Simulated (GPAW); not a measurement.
# Property calculation, with input and output: ZnH₂O

ZnH₂O, SMILES [OH][ZnH], computed with PBE/dzp, RKS, scalar-relativistic datasets (GPAW 26.7.0).

The geometry comes from this level: PBE0-D4/def2-TZVP.

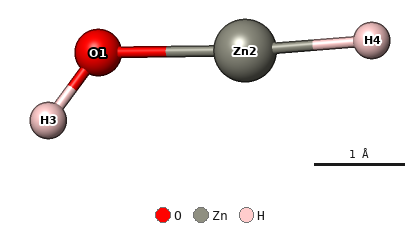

Fig. 1: The structure as given in the input (ball-and-stick view, seen at a tilt; atoms are numbered from 1 in the order of the input). Sticks mark near contacts.

## Input (sp.py)
```python
import numpy as np
from ase.io import read
from ase.units import Debye
from gpaw import GPAW

mol = read("molecule.xyz")
mol.center(vacuum=4.5)

calc = GPAW(mode="lcao", basis="dzp", h=0.18, xc="PBE", maxiter=150, txt="-")
mol.calc = calc

energy = mol.get_potential_energy()
print(f"Energy                  {energy:.5f} eV")
forces = mol.get_forces()
print("Forces (eV/Ang)")
for symbol, f in zip(mol.symbols, forces):
    print(f'{symbol:2} {f[0]:9.4f} {f[1]:9.4f} {f[2]:9.4f}')
dipole = mol.get_dipole_moment() / Debye
print(f"Dipole = {np.linalg.norm(dipole):.3f} D")
homo, lumo = calc.get_homo_lumo()
print(f"HOMO                    {homo:.3f} eV")
print(f"LUMO                    {lumo:.3f} eV")
print(f"Gap = {lumo - homo:.3f} eV")
```

## File molecule.xyz
```
4

O      0.383200    -0.976300     0.546000
Zn     0.072800     0.593300    -0.221100
H     -0.305200    -1.640400     0.498600
H     -0.095300     1.963200    -0.843900
```

Launched with:
```bash
python3 sp.py
```

## Output
```
__  _  _
 | _ |_)|_||  |
 |__||  | ||/\| - 26.7.0

units:  Angstrom and eV
cores:  1
OpenMP: False

Versions:
  Python: 3.12.14
  ASE:    3.29.0
  Numpy:  2.5.5
  Scipy:  1.18.1
  Libxc:  7.0.0

Input parameters:
  mode=LCAO(),
  basis={'default': 'dzp'},
  h=0.18,
  maxiter=150,
  xc=XC(name='PBE')
         .-----------------------.
        /|                       |
       / |                       |
      /  |                       |
     /   |                       |
    /    |                       |
   /     |                       |
  /      |                       |
 *       |                       |
 |       |                       |
 |       |       On              |
 |       |     H                 |
 |       |                       |
 |       .-----------------------.
 |      /                       /
 |     /                       /
 |    /                       /
 |   /                       /
 |  /                       /
 | /                       /
 |/                       /
 *-----------------------*

Atoms  # Å, Bohr magnetons
|   | symbol |        x |        y |        z |    initial magnetic moments |
|---|--------|----------|----------|----------|-----------------------------|
| 0 |      O | 5.188400 | 5.164100 | 5.889900 | ( 0.0000,  0.0000,  0.0000) |
| 1 |     Zn | 4.878000 | 6.733700 | 5.122800 | ( 0.0000,  0.0000,  0.0000) |
| 2 |      H | 4.500000 | 4.500000 | 5.842500 | ( 0.0000,  0.0000,  0.0000) |
| 3 |      H | 4.709900 | 8.103600 | 4.500000 | ( 0.0000,  0.0000,  0.0000) |

Unit cell  # Å
| periodic |        x |         y |         z |   lengths |    angles |
|----------|----------|-----------|-----------|-----------|-----------|
|       no | 9.688400 |  0.000000 |  0.000000 |  9.688400 | 90.000000 |
|       no | 0.000000 | 12.603600 |  0.000000 | 12.603600 | 90.000000 |
|       no | 0.000000 |  0.000000 | 10.389900 | 10.389900 | 90.000000 |

Number of symmetries: 1
Symmetry operations  # r_c * U_cc + t_c -> r_c
|   | kind |            matrix            |
|---|------|------------------------------|
| 0 |  E   |  1, 0, 0,  0, 1, 0,  0, 0, 1 |

BZ-sampling:
  Number of BZ points: 1
  Number of IBZ points: 1

  Monkhorst-Pack size: [1, 1, 1]
  Monkhorst-Pack shift: [0, 0, 0]

K-points  # in reciprocal-cell coordinates
|   |                                coordinates |     weight |
|---|--------------------------------------------|------------|
| 0 | (  0.00000000,   0.00000000,   0.00000000) | 1.00000000 |

basis functions: 44
Spin-components: 1 (collinear spins)
Bands:           15
Projectors:      17
Spin-degeneracy: 2
Datatype:        <class 'float'>

  Storage: CPU
  Wave functions: 5_280 bytes (5_280 per core)

Parallelization:
  kpt:    1
  domain: 1
  band:   1

Density:
  Valence electrons: 20.0
  Components: 1
  Grid points: [52 72 56]
  Charge: 0.0  # |e|

Potential:
  Grid points: [52 72 56]

species:
  O:
    name:    Oxygen
    Z:       8.0
    valence: 6
    core:    2
    charge:  0.0  # [|e|]
    file:    O.PBE.gz
    compensation charges:
      type: gauss
      rc: 0.21  # [Å]
      lmax: 2
    cutoffs:
      filter: 1.17  # [Å]
      core: 0.83  # [Å]
    projectors
    | kind |    occ | energy [eV] | rcut [Å] |
    |------|--------|-------------|----------|
    |   2s |  2.000 |     -23.961 |    0.688 |
    |   2p |  4.000 |      -9.029 |    0.598 |
    |    s |        |       3.251 |    0.688 |
    |    p |        |      18.182 |    0.598 |
    |    d |        |       0.000 |    0.619 |

    LCAO basis set for O:
      Name: dzp
      File: O.dzp.basis.gz
      Number of radial functions: 5
      Number of spherical harmonics: 13
        l=0, rc=4.3438 Bohr: 2s-sz confined orbital
        l=1, rc=5.3906 Bohr: 2p-sz confined orbital
        l=0, rc=2.2969 Bohr: 2s-dz split-valence wave
        l=1, rc=2.8906 Bohr: 2p-dz split-valence wave
        l=2, rc=5.3906 Bohr: d-type Gaussian polarization
      Number of RI-basis functions 0

  Zn:
    name:    Zinc
    Z:       30.0
    valence: 12
    core:    18
    charge:  0.0  # [|e|]
    file:    Zn.PBE.gz
    compensation charges:
      type: gauss
      rc: 0.37  # [Å]
      lmax: 2
    cutoffs:
      filter: 2.14  # [Å]
      core: 2.28  # [Å]
    projectors
    | kind |    occ | energy [eV] | rcut [Å] |
    |------|--------|-------------|----------|
    |   4s |  2.000 |      -5.977 |    1.286 |
    |   4p |  0.000 |      -1.117 |    1.270 |
    |   3d | 10.000 |     -10.142 |    1.180 |
    |    s |        |      21.234 |    1.286 |
    |    p |        |      26.095 |    1.270 |
    |    d |        |      17.070 |    1.180 |

    LCAO basis set for Zn:
      Name: dzp
      File: Zn.dzp.basis.gz
      Number of radial functions: 7
      Number of spherical harmonics: 21
        l=0, rc=8.1562 Bohr: 4s-sz confined orbital
        l=1, rc=12.4062 Bohr: 4p-sz confined orbital
        l=2, rc=4.3594 Bohr: 3d-sz confined orbital
        l=0, rc=4.7188 Bohr: 4s-dz split-valence wave
        l=1, rc=7.4844 Bohr: 4p-dz split-valence wave
        l=2, rc=2.8125 Bohr: 3d-dz split-valence wave
        l=1, rc=8.1562 Bohr: p-type Gaussian polarization
      Number of RI-basis functions 0

  H:
    name:    Hydrogen
    Z:       1.0
    valence: 1
    core:    0
    charge:  0.0  # [|e|]
    file:    H.PBE.gz
    compensation charges:
      type: gauss
      rc: 0.15  # [Å]
      lmax: 2
    cutoffs:
      filter: 0.85  # [Å]
      core: 0.53  # [Å]
    projectors
    | kind |    occ | energy [eV] | rcut [Å] |
    |------|--------|-------------|----------|
    |   1s |  1.000 |      -6.494 |    0.476 |
    |    s |        |      20.717 |    0.476 |
    |    p |        |       0.000 |    0.476 |

    LCAO basis set for H:
      Name: dzp
      File: H.dzp.basis.gz
      Number of radial functions: 3
      Number of spherical harmonics: 5
        l=0, rc=6.4219 Bohr: 1s-sz confined orbital
        l=0, rc=3.6094 Bohr: 1s-dz split-valence wave
        l=1, rc=6.4219 Bohr: p-type Gaussian polarization
      Number of RI-basis functions 0

Reference energy: -50927.159279  # eV

eigensolver:
  <gpaw.new.lcao.eigensolver.LCAOEigensolver object at 0x7fb4d03aac90>
density mixing:
  MSR1-Mixer
  Pratt-step length: 0.05
  Maximum mixing coefficient: 0.75
  Old densities: 10
  SVD Regularization: 0.005
  Good broyden scale: 1.0
  Trust region scale: 1.0
  Backstep threshold: 4.0
  History deletion threshold: 6.0
  Fourier metric: weight=20.0, sigma=0.015

occupation numbers:
  # Zero width

FastPoissonSolver using
    Stencil: 6*3+1=19 point O(h^6) finite-difference Laplacian
    FFT axes: []
    FST axes: [np.int64(0), np.int64(2), np.int64(1)]

xc functional:
  name: PBE with 2 nearest neighbor stencil
interpolation: tri-quintic # 5. degree polynomial

         .-----------------------.
        /|                       |
       / |                       |
      /  |                       |
     /   |                       |
    /    |                       |
   /     |                       |
  /      |                       |
 *       |                       |
 |       |                       |
 |       |       On              |
 |       |     H                 |
 |       |                       |
 |       .-----------------------.
 |      /                       /
 |     /                       /
 |    /                       /
 |   /                       /
 |  /                       /
 | /                       /
 |/                       /
 *-----------------------*

Atoms  # Å, Bohr magnetons
|   | symbol |        x |        y |        z |    initial magnetic moments |
|---|--------|----------|----------|----------|-----------------------------|
| 0 |      O | 5.188400 | 5.164100 | 5.889900 | ( 0.0000,  0.0000,  0.0000) |
| 1 |     Zn | 4.878000 | 6.733700 | 5.122800 | ( 0.0000,  0.0000,  0.0000) |
| 2 |      H | 4.500000 | 4.500000 | 5.842500 | ( 0.0000,  0.0000,  0.0000) |
| 3 |      H | 4.709900 | 8.103600 | 4.500000 | ( 0.0000,  0.0000,  0.0000) |

Unit cell  # Å
| periodic |        x |         y |         z |   lengths |    angles |
|----------|----------|-----------|-----------|-----------|-----------|
|       no | 9.688400 |  0.000000 |  0.000000 |  9.688400 | 90.000000 |
|       no | 0.000000 | 12.603600 |  0.000000 | 12.603600 | 90.000000 |
|       no | 0.000000 |  0.000000 | 10.389900 | 10.389900 | 90.000000 |

Number of symmetries: 1
Symmetry operations  # r_c * U_cc + t_c -> r_c
|   | kind |            matrix            |
|---|------|------------------------------|
| 0 |  E   |  1, 0, 0,  0, 1, 0,  0, 0, 1 |

BZ-sampling:
  Number of BZ points: 1
  Number of IBZ points: 1

  Monkhorst-Pack size: [1, 1, 1]
  Monkhorst-Pack shift: [0, 0, 0]

K-points  # in reciprocal-cell coordinates
|   |                                coordinates |     weight |
|---|--------------------------------------------|------------|
| 0 | (  0.00000000,   0.00000000,   0.00000000) | 1.00000000 |

basis functions: 44
Spin-components: 1 (collinear spins)
Bands:           15
Projectors:      17
Spin-degeneracy: 2
Datatype:        <class 'float'>

  Storage: CPU
  Wave functions: 5_280 bytes (5_280 per core)

Parallelization:
  kpt:    1
  domain: 1
  band:   1

Density:
  Valence electrons: 20.0
  Components: 1
  Grid points: [52 72 56]
  Charge: 0.0  # |e|

Potential:
  Grid points: [52 72 56]

species:
  O:
    name:    Oxygen
    Z:       8.0
    valence: 6
    core:    2
    charge:  0.0  # [|e|]
    file:    O.PBE.gz
    compensation charges:
      type: gauss
      rc: 0.21  # [Å]
      lmax: 2
    cutoffs:
      filter: 1.17  # [Å]
      core: 0.83  # [Å]
    projectors
    | kind |    occ | energy [eV] | rcut [Å] |
    |------|--------|-------------|----------|
    |   2s |  2.000 |     -23.961 |    0.688 |
    |   2p |  4.000 |      -9.029 |    0.598 |
    |    s |        |       3.251 |    0.688 |
    |    p |        |      18.182 |    0.598 |
    |    d |        |       0.000 |    0.619 |

    LCAO basis set for O:
      Name: dzp
      File: O.dzp.basis.gz
      Number of radial functions: 5
      Number of spherical harmonics: 13
        l=0, rc=4.3438 Bohr: 2s-sz confined orbital
        l=1, rc=5.3906 Bohr: 2p-sz confined orbital
        l=0, rc=2.2969 Bohr: 2s-dz split-valence wave
        l=1, rc=2.8906 Bohr: 2p-dz split-valence wave
        l=2, rc=5.3906 Bohr: d-type Gaussian polarization
      Number of RI-basis functions 0

  Zn:
    name:    Zinc
    Z:       30.0
    valence: 12
    core:    18
    charge:  0.0  # [|e|]
    file:    Zn.PBE.gz
    compensation charges:
      type: gauss
      rc: 0.37  # [Å]
      lmax: 2
    cutoffs:
      filter: 2.14  # [Å]
      core: 2.28  # [Å]
    projectors
    | kind |    occ | energy [eV] | rcut [Å] |
    |------|--------|-------------|----------|
    |   4s |  2.000 |      -5.977 |    1.286 |
    |   4p |  0.000 |      -1.117 |    1.270 |
    |   3d | 10.000 |     -10.142 |    1.180 |
    |    s |        |      21.234 |    1.286 |
    |    p |        |      26.095 |    1.270 |
    |    d |        |      17.070 |    1.180 |

    LCAO basis set for Zn:
      Name: dzp
      File: Zn.dzp.basis.gz
      Number of radial functions: 7
      Number of spherical harmonics: 21
        l=0, rc=8.1562 Bohr: 4s-sz confined orbital
        l=1, rc=12.4062 Bohr: 4p-sz confined orbital
        l=2, rc=4.3594 Bohr: 3d-sz confined orbital
        l=0, rc=4.7188 Bohr: 4s-dz split-valence wave
        l=1, rc=7.4844 Bohr: 4p-dz split-valence wave
        l=2, rc=2.8125 Bohr: 3d-dz split-valence wave
        l=1, rc=8.1562 Bohr: p-type Gaussian polarization
      Number of RI-basis functions 0

  H:
    name:    Hydrogen
    Z:       1.0
    valence: 1
    core:    0
    charge:  0.0  # [|e|]
    file:    H.PBE.gz
    compensation charges:
      type: gauss
      rc: 0.15  # [Å]
      lmax: 2
    cutoffs:
      filter: 0.85  # [Å]
      core: 0.53  # [Å]
    projectors
    | kind |    occ | energy [eV] | rcut [Å] |
    |------|--------|-------------|----------|
    |   1s |  1.000 |      -6.494 |    0.476 |
    |    s |        |      20.717 |    0.476 |
    |    p |        |       0.000 |    0.476 |

    LCAO basis set for H:
      Name: dzp
      File: H.dzp.basis.gz
      Number of radial functions: 3
      Number of spherical harmonics: 5
        l=0, rc=6.4219 Bohr: 1s-sz confined orbital
        l=0, rc=3.6094 Bohr: 1s-dz split-valence wave
        l=1, rc=6.4219 Bohr: p-type Gaussian polarization
      Number of RI-basis functions 0

Reference energy: -50927.159279  # eV

eigensolver:
  <gpaw.new.lcao.eigensolver.LCAOEigensolver object at 0x7fb4d025db80>
density mixing:
  MSR1-Mixer
  Pratt-step length: 0.05
  Maximum mixing coefficient: 0.75
  Old densities: 10
  SVD Regularization: 0.005
  Good broyden scale: 1.0
  Trust region scale: 1.0
  Backstep threshold: 4.0
  History deletion threshold: 6.0
  Fourier metric: weight=20.0, sigma=0.015

occupation numbers:
  # Zero width

FastPoissonSolver using
    Stencil: 6*3+1=19 point O(h^6) finite-difference Laplacian
    FFT axes: []
    FST axes: [np.int64(0), np.int64(2), np.int64(1)]

xc functional:
  name: PBE with 2 nearest neighbor stencil
interpolation: tri-quintic # 5. degree polynomial

Initialization done in: 17.212 s

convergence criteria:
- Maximum [total energy] change in last 3 cyles: 0.0005 eV / valence electron
- Maximum integral of absolute [dens]ity change: 0.0001 electrons / valence electron
- Maximum integral of absolute [eigenst]ate change: 4e-08 eV^2 / valence electron
maximum number of iterations: 150

SCF iterations
|iter     |     time |      energy | eigst |  dens |
|---------|----------|-------------|-------|-------|
|iter:   1| 00:00:17 |  -14.575393 |      c|       |
|iter:   2| 00:00:20 |  -14.201574 |      c| -0.96 |
|iter:   3| 00:00:22 |  -13.051096 |      c| -1.00 |
|iter:   4| 00:00:23 |  -13.033936 |      c| -1.55 |
|iter:   5| 00:00:25 |  -13.024877 |      c| -1.86 |
|iter:   6| 00:00:27 |  -13.024459c|      c| -2.36 |
|iter:   7| 00:00:29 |  -13.024438c|      c| -3.04 |
|iter:   8| 00:00:31 |  -13.024437c|      c| -3.48 |
|iter:   9| 00:00:33 |  -13.024436c|      c| -4.16c|

Converged in 9 steps
SCF loop duration: 15.973 s (1.775 s/step)
Energy contributions relative to reference atoms: (reference = -50927.159279)

Energy contributions:
  Kinetic:          12.742402
  Coulomb:         -11.832175
  Zero:              0.250236
  External:          0.000000
  Xc:              -14.184899
  Entropy:           0.000000
  Spinorbit:         0.000000
  ----------------------------
  Free energy:     -13.024436
  Extrapolated:    -13.024436

dipole moment: (-0.241846, -0.013438, -0.104400)  # |e|*Ang

Fermi level: -3.574
Eigenvalues  # (at kpt = [0.000, 0.000, 0.000])
| band index |      eig [eV] | occ [0-2] |
|------------|---------------|-----------|
|          0 |       -23.446 |     2.000 |
|        ... |               |           |
|          2 |       -11.085 |     2.000 |
|          3 |       -10.933 |     2.000 |
|          4 |       -10.835 |     2.000 |
|          5 |       -10.834 |     2.000 |
|          6 |        -9.787 |     2.000 |
|          7 |        -8.018 |     2.000 |
|          8 |        -6.941 |     2.000 |
|          9 |        -6.308 |     2.000 |
|         10 |        -0.841 |     0.000 |
|         11 |        -0.568 |     0.000 |
|         12 |        -0.525 |     0.000 |
|         13 |         2.209 |     0.000 |
|         14 |         3.215 |     0.000 |

Gap: 5.467 eV
Transition (v -> c):
  (s=0, k=0, n=9, [0.00, 0.00, 0.00]) -> (s=0, k=0, n=10, [0.00, 0.00, 0.00])
No difference between direct/indirect transitions
vacuum-level: 0.000  # V
Energy                  -13.02444 eV

Forces  # eV/Ang
|        x |        y |        z |
|----------|----------|----------|
|  1.11028 |  1.11508 |  0.09715 |  # O    0
| -0.05218 | -0.10781 |  0.01678 |  # Zn   1
| -1.05612 | -0.87193 | -0.13366 |  # H    2
|  0.02554 | -0.15965 |  0.07507 |  # H    3

Force computation time: 0.476  # s
Forces (eV/Ang)
O     1.1103    1.1151    0.0972
Zn   -0.0522   -0.1078    0.0168
H    -1.0561   -0.8719   -0.1337
H     0.0255   -0.1597    0.0751
Dipole = 1.267 D
HOMO                    -6.308 eV
LUMO                    -0.841 eV
Gap = 5.467 eV
```

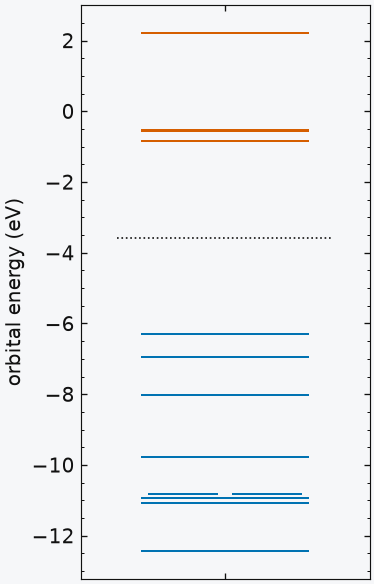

Fig. 2: Orbital energies near the frontier; the dotted line parts filled from empty levels, and levels within 0.02 eV of each other stand side by side. Highest filled −6.31 eV, lowest empty −0.84 eV, 5.47 eV apart.

## Summary

```csv
quantity,value
outcome,converged
energy relative to the program's reference atoms,−13.0244 eV
basis functions,44
largest force,1.577 eV/Å
HOMO,−6.31 eV
LUMO,−0.84 eV
dipole moment,1.27 D
hardware,"1 thread of AMD EPYC (Zen 3), 189 GiB of memory available, shared host"
wall time,36 s
peak memory,0.53 GiB
```
